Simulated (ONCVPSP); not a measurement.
## Pseudopotential generation for Te

- system: tellurium (Te, Z = 52), core [Ar] 3d10, reference valence 4s2 4p6 4d10 5s2 5p4, valence charge 24.
- method: ONCV potential, PBE, fully relativistic, made with ONCVPSP 4.0.1

The input:
```
# ATOM AND REFERENCE CONFIGURATION
# atsym  z   nc   nv     iexc    psfile
  Te 52.00    6    5        4      upf
#
#   n    l    f
    1    0    2.00
    2    0    2.00
    2    1    6.00
    3    0    2.00
    3    1    6.00
    3    2   10.00
    4    0    2.00
    4    1    6.00
    4    2   10.00
    5    0    2.00
    5    1    4.00
#
# PSEUDOPOTENTIAL AND OPTIMIZATION
# lmax
    2
#
#   l,   rc,      ep,       ncon, nbas, qcut
    0    1.10    0.00    4    8   14.10
    1    1.15    0.00    4    8   10.30
    2    1.10    0.00    4    9   12.10
#
# LOCAL POTENTIAL
# lloc, lpopt,  rc(5),   dvloc0
    4    5    0.90   -1.00
#
# VANDERBILT-KLEINMAN-BYLANDER PROJECTORs
# l, nproj, debl
    0    2    2.40
    1    2    1.10
    2    1    2.50
#
# MODEL CORE CHARGE
# icmod, fcfact, rcfact
    0    0.00    0.00
#
# LOG DERIVATIVE ANALYSIS
# epsh1, epsh2, depsh
   -8.00    5.00    0.04
#
# OUTPUT GRID
# rlmax, drl
    6.00    0.01
#
# TEST CONFIGURATIONS
# ncnf
    4
# nvcnf
#   n    l    f
    5
    4    0    2.00
    4    1    6.00
    4    2   10.00
    5    0    2.00
    5    1    3.00
#
    5
    4    0    2.00
    4    1    6.00
    4    2   10.00
    5    0    2.00
    5    1    2.00
#
    5
    4    0    2.00
    4    1    6.00
    4    2   10.00
    5    0    2.00
    5    1    1.00
#
    5
    4    0    2.00
    4    1    6.00
    4    2   10.00
    5    0    0.00
    5    1    6.00
#
```

Command:
```bash
oncvpspr.x < Te.dat > Te.out
```

Output (extracts):
```
ONCVPSP  (Optimized Norm-Conservinng Vanderbilt PSeudopotential)
relativistic version 4.0.1

#   n    l    f        energy (Ha)
    1    0    2.00    -1.1615307D+03
    2    0    2.00    -1.7806127D+02
    2    1    6.00    -1.5673603D+02    -1.6682336D+02
    3    0    2.00    -3.5436063D+01
    3    1    6.00    -2.8936953D+01    -3.0817039D+01
    3    2   10.00    -2.0399599D+01    -2.0792710D+01
    4    0    2.00    -6.0354589D+00
    4    1    6.00    -4.0915562D+00    -4.4484053D+00
    4    2   10.00    -1.5074105D+00    -1.5613101D+00
    5    0    2.00    -5.5462653D-01
    5    1    4.00    -2.0975014D-01    -2.3886573D-01

Reference configufation results
  iterations    25
  all-electron total energy (Ha)   -6.79680308D+03

Begin loop to  construct optimized pseudo wave functions
and semi-local pseudopoentials for all angular momenta

Calculating optimized projector #   1

 for l=   0

    Fraction of norm inside rc  0.901074
    Optimizing pswf for qcut=  14.09 a_B^-1,  ecut=  99.21 Ha
    Residual kinetic energy error=  7.54D-08 Ha
 ERROR pspot:  first pseudo wave function has node,          program will stop
 ERROR pspot: try changing psp parameters for this l
```

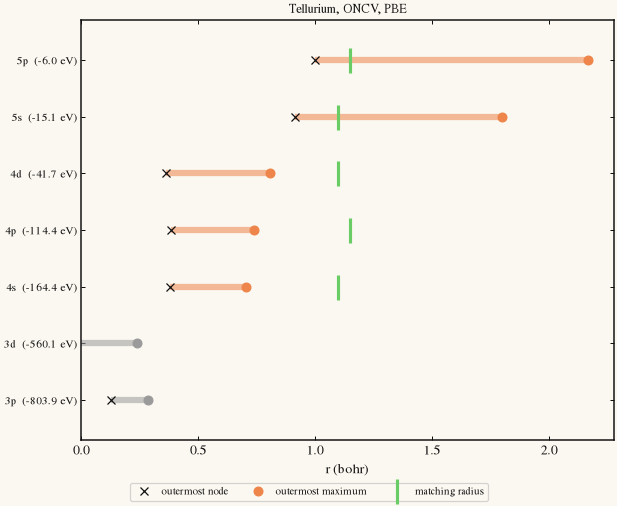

Figure 1. Outer shells of the all-electron reference atom: each bar runs from the outermost node (or the nucleus) to the outermost maximum of u(r); the tick is the radius chosen for the pseudo-wave. Shells without a tick have no pseudo-wave of their own. Levels, nodes and maxima are from ld1.x, scalar-relativistic.

- Radii against the shells: 4s: 1.10 bohr, outside the maximum; 4p: 1.15 bohr, outside the maximum; 4d: 1.10 bohr, outside the maximum; 5s: 1.10 bohr, between node and maximum; 5p: 1.15 bohr, between node and maximum.

What the run reported:

| quantity | value |
| --- | --- |
| outcome | ended with an error |
| hardware | 1 CPU thread, shared host |

Diagnosis:

The generator stopped with the message “ERROR pspot: first pseudo wave function has node, program will stop”. In words: the optimised pseudo-wave of the first projector has a node, so the radial equation cannot be inverted for a potential. It was at work on the s channel when it stopped.

Timing: the ONCVPSP run behind this lasted 0.19 s of wall time on one thread (processor not recorded).
